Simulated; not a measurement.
System: HfH, space group Fm-3m, 2 atoms in the cell.

```yaml
crystal:
  lattice:
    - [0.00000, 2.27159, 2.27159]
    - [2.27159, 0.00000, 2.27159]
    - [2.27159, 2.27159, 0.00000]
  atoms:
    - { symbol: Hf, position: [0.00000, 0.00000, 0.00000] }
    - { symbol: H, position: [0.50000, 0.50000, 0.50000] }
```

Method: DFT PBE, scalar-relativistic, plane waves, PAW, no spin polarisation, 22×22×22 k mesh, 420 eV cutoff, Gaussian smearing of 0.1 eV.

What will the band structure and density of states look like? The path is Γ–X–U|K–Γ–L–W–X.

A metal: 2 bands cross the Fermi level along this path. Bands cross the Fermi level on Γ–X, K–Γ, Γ–L, L–W and W–X, and not on X–U. At L the nearest levels lie 4.05 eV below and 0.57 eV above the Fermi level. The density of states at the Fermi level is about 1.5 per eV and cell (mean within 0.25 eV), or 0.77 per atom.

The structure is an invented one, so it need not be a known or stable phase. Spin-orbit coupling is left out, which matters for Hf.

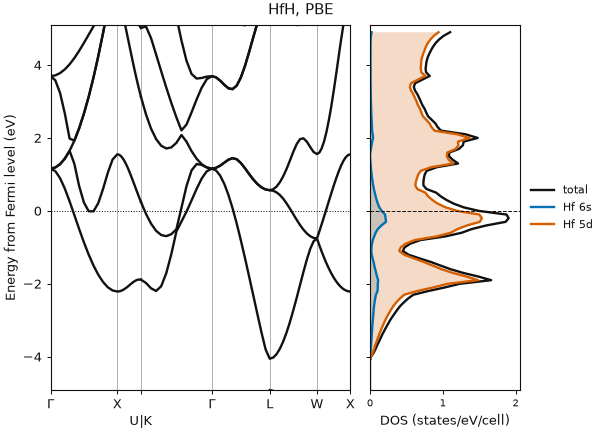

Band structure and density of states. Energies are counted from the Fermi level. The partial curves are projected on Löwdin-orthogonalised atomic shells.

The PBE single point behind this (2 atoms in its input) needed 31 s of wall time on one thread of Arm Neoverse V1, with a peak memory of 0.42 GiB. The command was `dft run input.yaml --threads 1 --pin off --max-ram 2560MiB --backend cpu --events-out ev --progress --plain --runs-dir out`. The host was shared with other jobs. The program was a development build.
